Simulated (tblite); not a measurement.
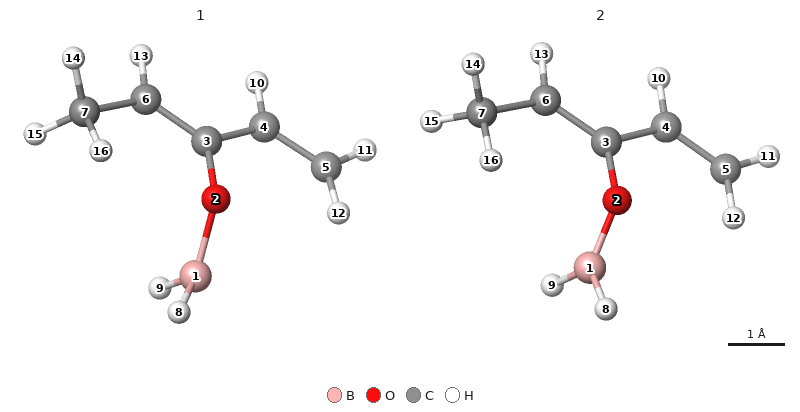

Two geometries of C$_{5}$H$_{9}$BO, drawn at one scale. One is the start of a relaxation, the other its converged end. The picture is a ball-and-stick view, seen at a tilt.

Theory: GFN2-xTB geometry optimisation, gas phase (tblite). 

**Which of the two is the end point?**

Structure 2 is the relaxed one. The largest move after the best rigid fit is that of H8, 0.49 Å. Largest moves by element: H 0.49 Å, B 0.21 Å, C 0.07 Å, O 0.05 Å. Some distances before and after: B1–O2 1.470 → 1.321 Å, B1–H8 1.199 → 1.174 Å, C7–H14 1.114 → 1.090 Å, C5–H11 1.097 → 1.076 Å. Among the angles between lasting bonds that change: H8–B1–H9 114.7° → 122.0°, C4–C5–H11 114.7° → 121.8°, O2–B1–H9 117.1° → 122.6°. The energy falls by 17.7 kcal/mol in 68 geometry steps.

The GFN2-xTB geometry optimisation behind this (16 atoms in its input) took 0.34 s on one thread of Arm Neoverse V1, with a peak memory of 0.18 GiB. The host was shared with other jobs, which can slow a run.
